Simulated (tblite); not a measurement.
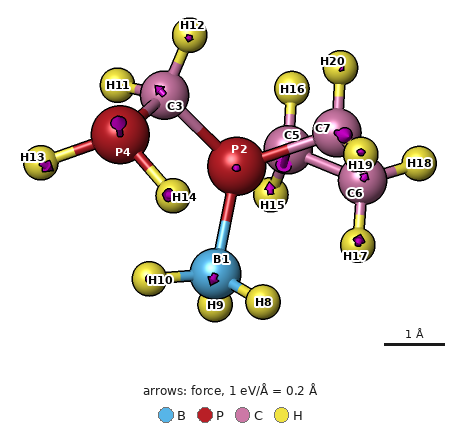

Starting geometry of C4H13BP2 with the computed forces as purple arrows. The picture is a ball-and-stick view, seen at a tilt.

Theory: GFN2-xTB geometry optimisation, gas phase in tblite 0.8.0. 

Is this structure relaxed? If not, where do the atoms go?

Answer. It isn't relaxed: the largest force vector, on C5, is 4.08 eV/Å. The final displacements have little in common with the starting forces (cosine between the two patterns 0.16). The atom that moves furthest after the best rigid fit is H18 (2.05 Å). Largest moves by element: H 2.05 Å, C 0.86 Å, P 0.71 Å, B 0.63 Å. Among the contacts that change: P2–C5 1.783 → 1.861 Å, P2–C3 1.788 → 1.849 Å, B1–P2 1.865 → 1.918 Å, P2–C7 1.810 → 1.860 Å. Among the angles between lasting bonds that change: H13–P4–H14 112.7° → 91.7°, C3–P4–H13 112.3° → 95.0°, C3–P2–C5 119.1° → 102.1°. Among other motions, torsion angles change about C6–C7 by about 60°, C5–C6 by about 60°, P2–C7 by about 60°. After 171 geometry steps the energy has fallen by 44.2 kcal/mol. The run took 1.4 s on 1 thread of Arm Neoverse V1 (shared host).
